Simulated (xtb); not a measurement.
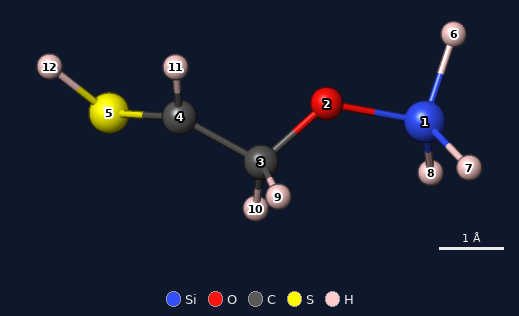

Fig. 1: The structure as given in the input (ball-and-stick view, seen at a tilt; atoms are numbered from 1 in the order of the input). Bond lengths as drawn: C–C 1.48 Å, C–H 1.07 to 1.10 Å, C–O 1.41 Å, C–S 1.72 Å, H–S 1.34 Å, H–Si 1.45 to 1.47 Å and O–Si 1.62 Å.

# Frequency calculation of C2H7OSSi (part 1 of 2)

System: C2H7OSSi, multiplicity 2.
Method: GFN2-xTB (xtb 6.7.1).

The geometry was optimised with GFN2-xTB.

Log:
```
* xtb version 6.7.1
   ID    Z sym.   atoms
    1   14 Si     1
    2    8 O      2
    3    6 C      3, 4
    4   16 S      5
    5    1 H      6-12

           -------------------------------------------------
          |                Calculation Setup                |
           -------------------------------------------------

          program call               : xtb geom.xyz --chrg 0 --uhf 1 -I xtb.inp --hess --gfn 2 --parallel 1
          coordinate file            : geom.xyz
          omp threads                :                     1

           -------------------------------------------------
          |                 G F N 2 - x T B                 |
           -------------------------------------------------

      * Hamiltonian:
        H0-scaling (s, p, d)           1.850000    2.230000    2.230000
        zeta-weighting                 0.500000
      * Dispersion:
        s8                             2.700000
        a1                             0.520000
        a2                             5.000000
        s9                             5.000000
      * Repulsion:
        kExp                           1.500000    1.000000
        rExp                           1.000000
      * Coulomb:
        alpha                          2.000000
        third order                    shell-resolved
        anisotropic                    true
        a3                             3.000000
        a5                             4.000000
        cn-shift                       1.200000
        cn-exp                         4.000000
        max-rad                        5.000000

          ...................................................
          :                      SETUP                      :
          :.................................................:
          :  # basis functions                  39          :
          :  # atomic orbitals                  37          :
          :  # shells                           19          :
          :  # electrons                        31          :
          :  max. iterations                   250          :
          :  Hamiltonian                  GFN2-xTB          :
          :  restarted?                      false          :
          :  GBSA solvation                  false          :
          :  PC potential                    false          :
          :  electronic temp.          300.0000000     K    :
          :  accuracy                    1.0000000          :
          :  -> integral cutoff          0.2500000E+02      :
          :  -> integral neglect         0.1000000E-07      :
          :  -> SCF convergence          0.1000000E-05 Eh   :
          :  -> wf. convergence          0.1000000E-03 e    :
          :  Broyden damping             0.4000000          :
          :  net charge                          0          :
          :  unpaired electrons                  1          :
          ...................................................

 iter      E             dE          RMSdq      gap      omega  full diag
   1    -16.9405270 -0.169405E+02  0.645E+00    3.22       0.0  T
   2    -17.0077526 -0.672256E-01  0.350E+00    3.39       1.0  T
   3    -17.0098050 -0.205239E-02  0.189E+00    3.06       1.0  T
   4    -17.0109965 -0.119147E-02  0.812E-01    3.18       1.0  T
   5    -17.0111659 -0.169371E-03  0.393E-01    3.05       1.0  T
   6    -17.0116026 -0.436791E-03  0.112E-01    3.13       1.0  T
   7    -17.0116037 -0.110161E-05  0.500E-02    3.13       1.0  T
   8    -17.0116163 -0.125878E-04  0.221E-02    3.13       1.3  T
   9    -17.0116175 -0.116265E-05  0.985E-03    3.13       2.9  T
  10    -17.0116178 -0.344323E-06  0.272E-03    3.13      10.6  T
  11    -17.0116179 -0.122382E-07  0.437E-04    3.13      66.0  T
  12    -17.0116179 -0.859863E-10  0.312E-04    3.13      92.4  T

   *** convergence criteria satisfied after 12 iterations ***

         #    Occupation            Energy/Eh            Energy/eV
      -------------------------------------------------------------
         1        2.0000           -0.7535120             -20.5041
       ...           ...                  ...                  ...
        10        2.0000           -0.4704011             -12.8003
        11        2.0000           -0.4457706             -12.1300
        12        2.0000           -0.4420038             -12.0275
        13        2.0000           -0.4263607             -11.6019
        14        2.0000           -0.4174594             -11.3596
        15        2.0000           -0.4093161             -11.1381
        16        1.0000           -0.3185476              -8.6681 (HOMO)
        17                         -0.2036218              -5.5408 (LUMO)
        18                         -0.1675640              -4.5596
        19                         -0.1586973              -4.3184
        20                         -0.1517596              -4.1296
        21                         -0.1278681              -3.4795
       ...                                ...                  ...
        37                          0.7856454              21.3785
      -------------------------------------------------------------
                  HL-Gap            0.1149258 Eh            3.1273 eV
             Fermi-level           -0.3125083 Eh           -8.5038 eV

 SCC (total)                   0 d,  0 h,  0 min,  0.009 sec
 SCC setup                      ...        0 min,  0.000 sec (  1.127%)
 Dispersion                     ...        0 min,  0.000 sec (  0.700%)
 classical contributions        ...        0 min,  0.000 sec (  0.225%)
 integral evaluation            ...        0 min,  0.001 sec ( 15.977%)
 iterations                     ...        0 min,  0.004 sec ( 52.453%)
 molecular gradient             ...        0 min,  0.002 sec ( 27.457%)
 printout                       ...        0 min,  0.000 sec (  1.939%)

         :::::::::::::::::::::::::::::::::::::::::::::::::::::
         ::                     SUMMARY                     ::
         :::::::::::::::::::::::::::::::::::::::::::::::::::::
         :: total energy             -16.869454533638 Eh    ::
         :: gradient norm              0.000068418799 Eh/a0 ::
         :: HOMO-LUMO gap              3.127290685244 eV    ::
         ::.................................................::
         :: SCC energy               -17.011615473712 Eh    ::
         :: -> isotropic ES            0.035459480842 Eh    ::
         :: -> anisotropic ES          0.002304453185 Eh    ::
         :: -> anisotropic XC          0.002122853298 Eh    ::
         :: -> dispersion             -0.007664012452 Eh    ::
         :: repulsion energy           0.142160940073 Eh    ::
         :: add. restraining           0.000000000000 Eh    ::
         :: total charge               0.000000000000 e     ::
         :::::::::::::::::::::::::::::::::::::::::::::::::::::

           -------------------------------------------------
          |                Numerical Hessian                |
           -------------------------------------------------
step length          :   0.01000
SCC accuracy         :   0.30000
Hessian scale factor :   1.00000
frozen atoms in %    :   0.00000    0
RMS gradient         :   0.00007
estimated CPU  time      0.01 min

writing file <hessian>.

 projected vibrational frequencies (cm⁻¹)
eigval :       -0.00    -0.00    -0.00    -0.00     0.00     0.00
eigval :       25.13    55.42   153.20   163.99   238.43   281.19
eigval :      363.21   500.95   600.72   617.37   744.24   782.75
eigval :      796.83   819.70   840.89   859.04   997.74  1069.04
eigval :     1135.25  1187.37  1263.06  1334.45  1460.94  2207.76
eigval :     2242.82  2351.63  2400.84  2854.89  2915.52  3113.16
           -------------------------------------------------
          |                Property Printout                |
           -------------------------------------------------

    * Orbital Energies and Occupations

         #    Occupation            Energy/Eh            Energy/eV
      -------------------------------------------------------------
         1        2.0000           -0.7535147             -20.5042
       ...           ...                  ...                  ...
         4        2.0000           -0.6141771             -16.7126
         5        2.0000           -0.5821627             -15.8415
         6        2.0000           -0.5483438             -14.9212
         7        2.0000           -0.5313349             -14.4584
         8        2.0000           -0.5189660             -14.1218
         9        2.0000           -0.5058897             -13.7660
        10        2.0000           -0.4704000             -12.8002
        11        2.0000           -0.4457703             -12.1300
        12        2.0000           -0.4420040             -12.0275
        13        2.0000           -0.4263598             -11.6018
        14        2.0000           -0.4174611             -11.3597
        15        2.0000           -0.4093173             -11.1381
        16        1.0000           -0.3185462              -8.6681 (HOMO)
        17                         -0.2036204              -5.5408 (LUMO)
        18                         -0.1675676              -4.5597
        19                         -0.1587012              -4.3185
        20                         -0.1517636              -4.1297
        21                         -0.1278672              -3.4794
        22                         -0.0392418              -1.0678
        23                         -0.0291149              -0.7923
        24                         -0.0233689              -0.6359
        25                         -0.0166566              -0.4532
        26                          0.0211241               0.5748
        27                          0.1120899               3.0501
       ...                                ...                  ...
        37                          0.7856430              21.3784
      -------------------------------------------------------------
                  HL-Gap            0.1149257 Eh            3.1273 eV
             Fermi-level           -0.3125075 Eh           -8.5038 eV

     #   Z          covCN         q      C6AA      α(0)
     1  14 Si       3.579     0.498    98.491    19.081
     2   8 O        1.621    -0.381    20.512     6.113
     3   6 C        3.765     0.101    18.954     6.205
     4   6 C        2.880    -0.060    29.480     8.901
     5  16 S        1.934    -0.141   146.969    20.404
     6   1 H        0.921    -0.089     5.185     3.561
     7   1 H        0.917    -0.101     5.587     3.697
     8   1 H        0.918    -0.099     5.531     3.678
     9   1 H        0.923     0.026     2.646     2.544
    10   1 H        0.924     0.026     2.651     2.546
    11   1 H        0.926     0.046     2.366     2.405
    12   1 H        0.923     0.173     1.244     1.744

 Mol. C6AA /au·bohr⁶  :       2396.866699
 Mol. C8AA /au·bohr⁸  :      81058.297136
 Mol. α(0) /au        :         80.880437

Wiberg/Mayer (AO) data.
largest (>0.10) Wiberg bond orders for each atom

 ---------------------------------------------------------------------------
     #   Z sym  total        # sym  WBO       # sym  WBO       # sym  WBO
 ---------------------------------------------------------------------------
     1  14 Si   3.862 --     2 O    1.153     8 H    0.895     7 H    0.894
                             6 H    0.890
     2   8 O    2.258 --     1 Si   1.153     3 C    0.955
     3   6 C    3.955 --     4 C    1.054    10 H    0.973     9 H    0.956
                             2 O    0.955
     4   6 C    3.492 --     5 S    1.391     3 C    1.054    11 H    0.972
     5  16 S    2.409 --     4 C    1.391    12 H    0.955
     6   1 H    0.990 --     1 Si   0.890
     7   1 H    0.990 --     1 Si   0.894
     8   1 H    0.990 --     1 Si   0.895
     9   1 H    0.999 --     3 C    0.956
    10   1 H    0.999 --     3 C    0.973
    11   1 H    0.998 --     4 C    0.972
    12   1 H    0.970 --     5 S    0.955
```

Time and hardware: the xtb run behind this (12 atoms in its input) needed 0.53 s of wall time on one thread of Intel Xeon at 2.7 GHz. The command was `xtb geom.xyz --chrg 0 --uhf 1 -I xtb.inp --hess --gfn 2 --parallel 1 > xtb.out 2> xtb.err`. The host was shared with other jobs.
